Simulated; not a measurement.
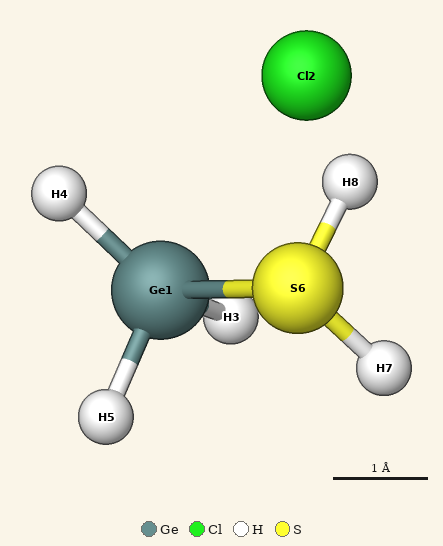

*The input geometry (ball-and-stick view, seen at a tilt; atoms are numbered from 1 in the order of the input). Sticks mark near contacts.*

## Run report: GeH5SCl, molecular dynamics (part 1 of 5)

GeH5SCl, computed with RHF/def2-SVP.

It belongs to a series of runs on one base structure; here: dynamics from the highest image of the converged band. Figures and captions count atoms from 1; the log counts them from 0 in places.

Input
```yaml
crystal:
  periodic: [false, false, false]
  atoms:
    - { symbol: Ge, position_ang: [-0.245528, 0.057335, -0.271023] }
    - { symbol: Cl, position_ang: [0.022183, 0.73794, 2.419925] }
    - { symbol: H, position_ang: [0.76845, -0.970629, 0.179639] }
    - { symbol: H, position_ang: [0.018529, 1.536721, -0.430848] }
    - { symbol: H, position_ang: [-0.814362, -0.452958, -1.621443] }
    - { symbol: S, position_ang: [-2.487191, -0.269017, 0.756595] }
    - { symbol: H, position_ang: [-2.414136, -1.594118, 0.921959] }
    - { symbol: H, position_ang: [-1.898044, 0.081928, 1.947098] }
basis:
  gaussian: { orbitals: def2-SVP }
hamiltonian:
  xc: hf
md:
  timestep: 0.5
  n_steps: 200
  ensemble: nve
  temperature: 300.0
  initial_velocities: maxwell_boltzmann
  seed: 7110
```

Launch command:
```bash
dft run input.yaml --threads 1 --pin off --max-ram 2048MiB --backend cpu --events-out ev --progress --plain --runs-dir out
```

The program's output
```
Engine: dft, aarch64-unknown-linux-gnu
Functional definition: HF
  exchange = exact_x
  correlation = 0
962 factors; integrals over basis functions are off by at most 3.2e-4 eV
mean field evaluation 1: about -79856.2180 eV, gradient 2.2e1 eV
mean field evaluation 2: about -79856.2631 eV, gradient 2.2e1 eV
mean field evaluation 4: about -79858.0587 eV, gradient 2.1e0 eV
mean field evaluation 8: about -79858.0836 eV, gradient 3.2e-4 eV
mean field -79858.08359952 eV, -2934.7304425291 hartree, gradient 3.1e-5 eV, S^2 0.000000; 0 other end points of the search recorded, 0 dependent functions left out
the calculation of the forces begins
reference -79858.08359952 eV, -2934.7304425291 hartree; 35, 35 occupied and 58, 58 virtual orbitals, 962 factors
md step     0: t =     0.00 fs  T =   300.0 K  F+E_penalty+E_count = -79858.08359952 eV  E_kin = 0.232668 eV  conserved = -79857.85093152 eV  (33 SCF iters)
these checks for a lower state are left out or cut short: starts, cluster_reference, orbital_swaps, neighbouring_geometries, increment
962 factors; integrals over basis functions are off by at most 3.3e-4 eV
mean field evaluation 16: about -79858.0801 eV, gradient 6.0e-3 eV
mean field -79858.08009187 eV, -2934.7303136255 hartree, gradient 1.7e-5 eV, S^2 0.000000; 0 other end points of the search recorded, 0 dependent functions left out
the calculation of the forces begins
reference -79858.08009187 eV, -2934.7303136255 hartree; 35, 35 occupied and 58, 58 virtual orbitals, 962 factors
md step     1: t =     0.50 fs  T =   295.5 K  F+E_penalty+E_count = -79858.08009187 eV  E_kin = 0.229191 eV  conserved = -79857.85090074 eV  (38 SCF iters)
[... from here on the SCF iterations and repeated set-up lines of each step are left out, up to the last step ...]
md step     2: t =     1.00 fs  T =   283.3 K  F+E_penalty+E_count = -79858.07052026 eV  E_kin = 0.219707 eV  conserved = -79857.85081313 eV  (38 SCF iters)
md step     3: t =     1.50 fs  T =   265.1 K  F+E_penalty+E_count = -79858.05627712 eV  E_kin = 0.205589 eV  conserved = -79857.85068857 eV  (37 SCF iters)
md step     4: t =     2.00 fs  T =   243.4 K  F+E_penalty+E_count = -79858.03934827 eV  E_kin = 0.188799 eV  conserved = -79857.85054899 eV  (36 SCF iters)
md step     5: t =     2.50 fs  T =   221.2 K  F+E_penalty+E_count = -79858.02196461 eV  E_kin = 0.171549 eV  conserved = -79857.85041531 eV  (38 SCF iters)
md step     6: t =     3.00 fs  T =   201.1 K  F+E_penalty+E_count = -79858.00626508 eV  E_kin = 0.155959 eV  conserved = -79857.85030579 eV  (39 SCF iters)
md step     7: t =     3.50 fs  T =   185.4 K  F+E_penalty+E_count = -79857.99400156 eV  E_kin = 0.143766 eV  conserved = -79857.85023510 eV  (38 SCF iters)
md step     8: t =     4.00 fs  T =   175.5 K  F+E_penalty+E_count = -79857.98630206 eV  E_kin = 0.136088 eV  conserved = -79857.85021386 eV  (39 SCF iters)
md step     9: t =     4.50 fs  T =   171.8 K  F+E_penalty+E_count = -79857.98350131 eV  E_kin = 0.133253 eV  conserved = -79857.85024837 eV  (37 SCF iters)
md step    10: t =     5.00 fs  T =   173.7 K  F+E_penalty+E_count = -79857.98504820 eV  E_kin = 0.134709 eV  conserved = -79857.85033943 eV  (38 SCF iters)
md step    11: t =     5.50 fs  T =   179.3 K  F+E_penalty+E_count = -79857.98950734 eV  E_kin = 0.139027 eV  conserved = -79857.85048046 eV  (36 SCF iters)
md step    12: t =     6.00 fs  T =   185.7 K  F+E_penalty+E_count = -79857.99468349 eV  E_kin = 0.144029 eV  conserved = -79857.85065475 eV  (37 SCF iters)
md step    13: t =     6.50 fs  T =   189.6 K  F+E_penalty+E_count = -79857.99790858 eV  E_kin = 0.147076 eV  conserved = -79857.85083272 eV  (36 SCF iters)
md step    14: t =     7.00 fs  T =   187.7 K  F+E_penalty+E_count = -79857.99652688 eV  E_kin = 0.145555 eV  conserved = -79857.85097159 eV  (37 SCF iters)
md step    15: t =     7.50 fs  T =   177.4 K  F+E_penalty+E_count = -79857.98857115 eV  E_kin = 0.137550 eV  conserved = -79857.85102124 eV  (38 SCF iters)
md step    16: t =     8.00 fs  T =   158.1 K  F+E_penalty+E_count = -79857.97352286 eV  E_kin = 0.122582 eV  conserved = -79857.85094055 eV  (37 SCF iters)
md step    17: t =     8.50 fs  T =   131.7 K  F+E_penalty+E_count = -79857.95290058 eV  E_kin = 0.102178 eV  conserved = -79857.85072269 eV  (33 SCF iters)
md step    18: t =     9.00 fs  T =   103.0 K  F+E_penalty+E_count = -79857.93030452 eV  E_kin = 0.079888 eV  conserved = -79857.85041639 eV  (37 SCF iters)
md step    19: t =     9.50 fs  T =    78.0 K  F+E_penalty+E_count = -79857.91061698 eV  E_kin = 0.060494 eV  conserved = -79857.85012346 eV  (37 SCF iters)
md step    20: t =    10.00 fs  T =    62.5 K  F+E_penalty+E_count = -79857.89842418 eV  E_kin = 0.048464 eV  conserved = -79857.84996041 eV  (26 SCF iters)
md step    21: t =    10.50 fs  T =    59.6 K  F+E_penalty+E_count = -79857.89625850 eV  E_kin = 0.046262 eV  conserved = -79857.84999654 eV  (26 SCF iters)
md step    22: t =    11.00 fs  T =    68.8 K  F+E_penalty+E_count = -79857.90356374 eV  E_kin = 0.053351 eV  conserved = -79857.85021288 eV  (36 SCF iters)
md step    23: t =    11.50 fs  T =    85.7 K  F+E_penalty+E_count = -79857.91697729 eV  E_kin = 0.066463 eV  conserved = -79857.85051443 eV  (37 SCF iters)
md step    24: t =    12.00 fs  T =   104.4 K  F+E_penalty+E_count = -79857.93175515 eV  E_kin = 0.080970 eV  conserved = -79857.85078519 eV  (36 SCF iters)
md step    25: t =    12.50 fs  T =   119.4 K  F+E_penalty+E_count = -79857.94354009 eV  E_kin = 0.092596 eV  conserved = -79857.85094370 eV  (36 SCF iters)
md step    26: t =    13.00 fs  T =   127.2 K  F+E_penalty+E_count = -79857.94964650 eV  E_kin = 0.098681 eV  conserved = -79857.85096583 eV  (36 SCF iters)
md step    27: t =    13.50 fs  T =   127.2 K  F+E_penalty+E_count = -79857.94949288 eV  E_kin = 0.098618 eV  conserved = -79857.85087480 eV  (36 SCF iters)
md step    28: t =    14.00 fs  T =   120.7 K  F+E_penalty+E_count = -79857.94430386 eV  E_kin = 0.093588 eV  conserved = -79857.85071566 eV  (37 SCF iters)
md step    29: t =    14.50 fs  T =   110.8 K  F+E_penalty+E_count = -79857.93643907 eV  E_kin = 0.085904 eV  conserved = -79857.85053510 eV  (37 SCF iters)
md step    30: t =    15.00 fs  T =   101.0 K  F+E_penalty+E_count = -79857.92866809 eV  E_kin = 0.078298 eV  conserved = -79857.85036964 eV  (38 SCF iters)
md step    31: t =    15.50 fs  T =    94.6 K  F+E_penalty+E_count = -79857.92357449 eV  E_kin = 0.073330 eV  conserved = -79857.85024470 eV  (37 SCF iters)
md step    32: t =    16.00 fs  T =    94.1 K  F+E_penalty+E_count = -79857.92313357 eV  E_kin = 0.072958 eV  conserved = -79857.85017524 eV  (38 SCF iters)
md step    33: t =    16.50 fs  T =   100.9 K  F+E_penalty+E_count = -79857.92844936 eV  E_kin = 0.078280 eV  conserved = -79857.85016957 eV  (38 SCF iters)
md step    34: t =    17.00 fs  T =   115.3 K  F+E_penalty+E_count = -79857.93961293 eV  E_kin = 0.089383 eV  conserved = -79857.85022962 eV  (39 SCF iters)
md step    35: t =    17.50 fs  T =   135.8 K  F+E_penalty+E_count = -79857.95566902 eV  E_kin = 0.105318 eV  conserved = -79857.85035090 eV  (37 SCF iters)
md step    36: t =    18.00 fs  T =   160.1 K  F+E_penalty+E_count = -79857.97469940 eV  E_kin = 0.124180 eV  conserved = -79857.85051984 eV  (34 SCF iters)
md step    37: t =    18.50 fs  T =   184.8 K  F+E_penalty+E_count = -79857.99405718 eV  E_kin = 0.143346 eV  conserved = -79857.85071111 eV  (38 SCF iters)
md step    38: t =    19.00 fs  T =   206.2 K  F+E_penalty+E_count = -79858.01078723 eV  E_kin = 0.159901 eV  conserved = -79857.85088649 eV  (37 SCF iters)
md step    39: t =    19.50 fs  T =   220.8 K  F+E_penalty+E_count = -79858.02223849 eV  E_kin = 0.171240 eV  conserved = -79857.85099883 eV  (37 SCF iters)
md step    40: t =    20.00 fs  T =   226.7 K  F+E_penalty+E_count = -79858.02679533 eV  E_kin = 0.175791 eV  conserved = -79857.85100415 eV  (38 SCF iters)
md step    41: t =    20.50 fs  T =   223.9 K  F+E_penalty+E_count = -79858.02453393 eV  E_kin = 0.173653 eV  conserved = -79857.85088116 eV  (38 SCF iters)
md step    42: t =    21.00 fs  T =   215.1 K  F+E_penalty+E_count = -79858.01750106 eV  E_kin = 0.166848 eV  conserved = -79857.85065342 eV  (37 SCF iters)
md step    43: t =    21.50 fs  T =   204.9 K  F+E_penalty+E_count = -79858.00931154 eV  E_kin = 0.158917 eV  conserved = -79857.85039421 eV  (37 SCF iters)
md step    44: t =    22.00 fs  T =   198.3 K  F+E_penalty+E_count = -79858.00400406 eV  E_kin = 0.153800 eV  conserved = -79857.85020418 eV  (37 SCF iters)
md step    45: t =    22.50 fs  T =   199.0 K  F+E_penalty+E_count = -79858.00451619 eV  E_kin = 0.154354 eV  conserved = -79857.85016245 eV  (36 SCF iters)
md step    46: t =    23.00 fs  T =   207.9 K  F+E_penalty+E_count = -79858.01149632 eV  E_kin = 0.161213 eV  conserved = -79857.85028296 eV  (35 SCF iters)
md step    47: t =    23.50 fs  T =   222.5 K  F+E_penalty+E_count = -79858.02309126 eV  E_kin = 0.172584 eV  conserved = -79857.85050722 eV  (35 SCF iters)
md step    48: t =    24.00 fs  T =   238.6 K  F+E_penalty+E_count = -79858.03580947 eV  E_kin = 0.185069 eV  conserved = -79857.85074074 eV  (34 SCF iters)
md step    49: t =    24.50 fs  T =   251.5 K  F+E_penalty+E_count = -79858.04594154 eV  E_kin = 0.195039 eV  conserved = -79857.85090248 eV  (35 SCF iters)
md step    50: t =    25.00 fs  T =   257.7 K  F+E_penalty+E_count = -79858.05080659 eV  E_kin = 0.199851 eV  conserved = -79857.85095594 eV  (34 SCF iters)
md step    51: t =    25.50 fs  T =   255.9 K  F+E_penalty+E_count = -79858.04935434 eV  E_kin = 0.198445 eV  conserved = -79857.85090961 eV  (35 SCF iters)
md step    52: t =    26.00 fs  T =   246.7 K  F+E_penalty+E_count = -79858.04209111 eV  E_kin = 0.191294 eV  conserved = -79857.85079752 eV  (35 SCF iters)
md step    53: t =    26.50 fs  T =   232.0 K  F+E_penalty+E_count = -79858.03059316 eV  E_kin = 0.179934 eV  conserved = -79857.85065921 eV  (35 SCF iters)
md step    54: t =    27.00 fs  T =   214.5 K  F+E_penalty+E_count = -79858.01691312 eV  E_kin = 0.166387 eV  conserved = -79857.85052586 eV  (35 SCF iters)
md step    55: t =    27.50 fs  T =   196.9 K  F+E_penalty+E_count = -79858.00308941 eV  E_kin = 0.152673 eV  conserved = -79857.85041633 eV  (35 SCF iters)
md step    56: t =    28.00 fs  T =   181.2 K  F+E_penalty+E_count = -79857.99083335 eV  E_kin = 0.140495 eV  conserved = -79857.85033863 eV  (35 SCF iters)
md step    57: t =    28.50 fs  T =   169.0 K  F+E_penalty+E_count = -79857.98138025 eV  E_kin = 0.131086 eV  conserved = -79857.85029420 eV  (35 SCF iters)
md step    58: t =    29.00 fs  T =   161.4 K  F+E_penalty+E_count = -79857.97544907 eV  E_kin = 0.125168 eV  conserved = -79857.85028128 eV  (36 SCF iters)
md step    59: t =    29.50 fs  T =   158.5 K  F+E_penalty+E_count = -79857.97325546 eV  E_kin = 0.122958 eV  conserved = -79857.85029774 eV  (37 SCF iters)
md step    60: t =    30.00 fs  T =   160.1 K  F+E_penalty+E_count = -79857.97453797 eV  E_kin = 0.124195 eV  conserved = -79857.85034256 eV  (37 SCF iters)
md step    61: t =    30.50 fs  T =   165.3 K  F+E_penalty+E_count = -79857.97858016 eV  E_kin = 0.128166 eV  conserved = -79857.85041452 eV  (36 SCF iters)
md step    62: t =    31.00 fs  T =   172.4 K  F+E_penalty+E_count = -79857.98424121 eV  E_kin = 0.133731 eV  conserved = -79857.85051064 eV  (36 SCF iters)
md step    63: t =    31.50 fs  T =   179.7 K  F+E_penalty+E_count = -79857.99002476 eV  E_kin = 0.139403 eV  conserved = -79857.85062196 eV  (35 SCF iters)
md step    64: t =    32.00 fs  T =   185.0 K  F+E_penalty+E_count = -79857.99423606 eV  E_kin = 0.143505 eV  conserved = -79857.85073139 eV  (35 SCF iters)
md step    65: t =    32.50 fs  T =   186.3 K  F+E_penalty+E_count = -79857.99526632 eV  E_kin = 0.144454 eV  conserved = -79857.85081200 eV  (35 SCF iters)
md step    66: t =    33.00 fs  T =   182.0 K  F+E_penalty+E_count = -79857.99201279 eV  E_kin = 0.141181 eV  conserved = -79857.85083225 eV  (35 SCF iters)
md step    67: t =    33.50 fs  T =   172.3 K  F+E_penalty+E_count = -79857.98435874 eV  E_kin = 0.133593 eV  conserved = -79857.85076603 eV  (35 SCF iters)
md step    68: t =    34.00 fs  T =   158.5 K  F+E_penalty+E_count = -79857.97354093 eV  E_kin = 0.122931 eV  conserved = -79857.85060958 eV  (35 SCF iters)
md step    69: t =    34.50 fs  T =   144.1 K  F+E_penalty+E_count = -79857.96215671 eV  E_kin = 0.111760 eV  conserved = -79857.85039635 eV  (35 SCF iters)
md step    70: t =    35.00 fs  T =   133.3 K  F+E_penalty+E_count = -79857.95361370 eV  E_kin = 0.103419 eV  conserved = -79857.85019487 eV  (35 SCF iters)
md step    71: t =    35.50 fs  T =   130.2 K  F+E_penalty+E_count = -79857.95106814 eV  E_kin = 0.100984 eV  conserved = -79857.85008413 eV  (35 SCF iters)
md step    72: t =    36.00 fs  T =   136.8 K  F+E_penalty+E_count = -79857.95623382 eV  E_kin = 0.106120 eV  conserved = -79857.85011368 eV  (26 SCF iters)
md step    73: t =    36.50 fs  T =   152.6 K  F+E_penalty+E_count = -79857.96864423 eV  E_kin = 0.118369 eV  conserved = -79857.85027540 eV  (36 SCF iters)
md step    74: t =    37.00 fs  T =   174.4 K  F+E_penalty+E_count = -79857.98578063 eV  E_kin = 0.135273 eV  conserved = -79857.85050738 eV  (36 SCF iters)
md step    75: t =    37.50 fs  T =   197.6 K  F+E_penalty+E_count = -79858.00400870 eV  E_kin = 0.153282 eV  conserved = -79857.85072697 eV  (35 SCF iters)
md step    76: t =    38.00 fs  T =   217.9 K  F+E_penalty+E_count = -79858.01983826 eV  E_kin = 0.168969 eV  conserved = -79857.85086927 eV  (35 SCF iters)
md step    77: t =    38.50 fs  T =   232.1 K  F+E_penalty+E_count = -79858.03093570 eV  E_kin = 0.180028 eV  conserved = -79857.85090770 eV  (36 SCF iters)
md step    78: t =    39.00 fs  T =   239.5 K  F+E_penalty+E_count = -79858.03656911 eV  E_kin = 0.185717 eV  conserved = -79857.85085196 eV  (35 SCF iters)
md step    79: t =    39.50 fs  T =   240.8 K  F+E_penalty+E_count = -79858.03749832 eV  E_kin = 0.186766 eV  conserved = -79857.85073251 eV  (34 SCF iters)
md step    80: t =    40.00 fs  T =   238.5 K  F+E_penalty+E_count = -79858.03552432 eV  E_kin = 0.184939 eV  conserved = -79857.85058523 eV  (36 SCF iters)
md step    81: t =    40.50 fs  T =   235.3 K  F+E_penalty+E_count = -79858.03293304 eV  E_kin = 0.182491 eV  conserved = -79857.85044161 eV  (36 SCF iters)
md step    82: t =    41.00 fs  T =   234.2 K  F+E_penalty+E_count = -79858.03199070 eV  E_kin = 0.181666 eV  conserved = -79857.85032482 eV  (36 SCF iters)
md step    83: t =    41.50 fs  T =   237.6 K  F+E_penalty+E_count = -79858.03455647 eV  E_kin = 0.184305 eV  conserved = -79857.85025099 eV  (36 SCF iters)
md step    84: t =    42.00 fs  T =   247.0 K  F+E_penalty+E_count = -79858.04181166 eV  E_kin = 0.191581 eV  conserved = -79857.85023041 eV  (35 SCF iters)
md step    85: t =    42.50 fs  T =   262.8 K  F+E_penalty+E_count = -79858.05408615 eV  E_kin = 0.203817 eV  conserved = -79857.85026897 eV  (36 SCF iters)
md step    86: t =    43.00 fs  T =   284.2 K  F+E_penalty+E_count = -79858.07076599 eV  E_kin = 0.220398 eV  conserved = -79857.85036758 eV  (35 SCF iters)
md step    87: t =    43.50 fs  T =   309.2 K  F+E_penalty+E_count = -79858.09029030 eV  E_kin = 0.239770 eV  conserved = -79857.85051990 eV  (35 SCF iters)
md step    88: t =    44.00 fs  T =   334.7 K  F+E_penalty+E_count = -79858.11027431 eV  E_kin = 0.259567 eV  conserved = -79857.85070777 eV  (36 SCF iters)
md step    89: t =    44.50 fs  T =   357.1 K  F+E_penalty+E_count = -79858.12781949 eV  E_kin = 0.276922 eV  conserved = -79857.85089751 eV  (36 SCF iters)
md step    90: t =    45.00 fs  T =   372.7 K  F+E_penalty+E_count = -79858.14006249 eV  E_kin = 0.289023 eV  conserved = -79857.85103953 eV  (35 SCF iters)
md step    91: t =    45.50 fs  T =   378.9 K  F+E_penalty+E_count = -79858.14495309 eV  E_kin = 0.293876 eV  conserved = -79857.85107715 eV  (35 SCF iters)
md step    92: t =    46.00 fs  T =   375.4 K  F+E_penalty+E_count = -79858.14210762 eV  E_kin = 0.291139 eV  conserved = -79857.85096853 eV  (34 SCF iters)
md step    93: t =    46.50 fs  T =   364.5 K  F+E_penalty+E_count = -79858.13339526 eV  E_kin = 0.282677 eV  conserved = -79857.85071857 eV  (35 SCF iters)
md step    94: t =    47.00 fs  T =   351.2 K  F+E_penalty+E_count = -79858.12279850 eV  E_kin = 0.272398 eV  conserved = -79857.85040006 eV  (35 SCF iters)
md step    95: t =    47.50 fs  T =   341.8 K  F+E_penalty+E_count = -79858.11526008 eV  E_kin = 0.265121 eV  conserved = -79857.85013940 eV  (35 SCF iters)
md step    96: t =    48.00 fs  T =   341.3 K  F+E_penalty+E_count = -79858.11476501 eV  E_kin = 0.264707 eV  conserved = -79857.85005803 eV  (35 SCF iters)
md step    97: t =    48.50 fs  T =   351.2 K  F+E_penalty+E_count = -79858.12254014 eV  E_kin = 0.272341 eV  conserved = -79857.85019907 eV  (35 SCF iters)
md step    98: t =    49.00 fs  T =   368.7 K  F+E_penalty+E_count = -79858.13642196 eV  E_kin = 0.285923 eV  conserved = -79857.85049864 eV  (35 SCF iters)
md step    99: t =    49.50 fs  T =   388.1 K  F+E_penalty+E_count = -79858.15181054 eV  E_kin = 0.300986 eV  conserved = -79857.85082422 eV  (35 SCF iters)
md step   100: t =    50.00 fs  T =   403.1 K  F+E_penalty+E_count = -79858.16365125 eV  E_kin = 0.312601 eV  conserved = -79857.85105030 eV  (35 SCF iters)
md step   101: t =    50.50 fs  T =   409.0 K  F+E_penalty+E_count = -79858.16835331 eV  E_kin = 0.317241 eV  conserved = -79857.85111253 eV  (34 SCF iters)
md step   102: t =    51.00 fs  T =   404.6 K  F+E_penalty+E_count = -79858.16482082 eV  E_kin = 0.313804 eV  conserved = -79857.85101639 eV  (35 SCF iters)
md step   103: t =    51.50 fs  T =   391.5 K  F+E_penalty+E_count = -79858.15442879 eV  E_kin = 0.303616 eV  conserved = -79857.85081304 eV  (34 SCF iters)
md step   104: t =    52.00 fs  T =   373.6 K  F+E_penalty+E_count = -79858.14027921 eV  E_kin = 0.289712 eV  conserved = -79857.85056712 eV  (35 SCF iters)
md step   105: t =    52.50 fs  T =   355.7 K  F+E_penalty+E_count = -79858.12620393 eV  E_kin = 0.275868 eV  conserved = -79857.85033625 eV  (35 SCF iters)
md step   106: t =    53.00 fs  T =   342.6 K  F+E_penalty+E_count = -79858.11584840 eV  E_kin = 0.265687 eV  conserved = -79857.85016171 eV  (35 SCF iters)
md step   107: t =    53.50 fs  T =   337.7 K  F+E_penalty+E_count = -79858.11199075 eV  E_kin = 0.261922 eV  conserved = -79857.85006897 eV  (35 SCF iters)
md step   108: t =    54.00 fs  T =   343.0 K  F+E_penalty+E_count = -79858.11611475 eV  E_kin = 0.266045 eV  conserved = -79857.85006966 eV  (35 SCF iters)
md step   109: t =    54.50 fs  T =   358.5 K  F+E_penalty+E_count = -79858.12820916 eV  E_kin = 0.278045 eV  conserved = -79857.85016427 eV  (34 SCF iters)
md step   110: t =    55.00 fs  T =   382.2 K  F+E_penalty+E_count = -79858.14676428 eV  E_kin = 0.296423 eV  conserved = -79857.85034121 eV  (35 SCF iters)
md step   111: t =    55.50 fs  T =   410.5 K  F+E_penalty+E_count = -79858.16897256 eV  E_kin = 0.318398 eV  conserved = -79857.85057498 eV  (35 SCF iters)
md step   112: t =    56.00 fs  T =   438.8 K  F+E_penalty+E_count = -79858.19116559 eV  E_kin = 0.340343 eV  conserved = -79857.85082243 eV  (35 SCF iters)
md step   113: t =    56.50 fs  T =   462.3 K  F+E_penalty+E_count = -79858.20952750 eV  E_kin = 0.358505 eV  conserved = -79857.85102276 eV  (35 SCF iters)
```

Cost: the run behind this (8 atoms in its input) took 6.8 min of wall time on one thread of Arm Neoverse V1, with a peak memory of 0.19 GiB. The host was shared, so the time is rough. The program was a development build.
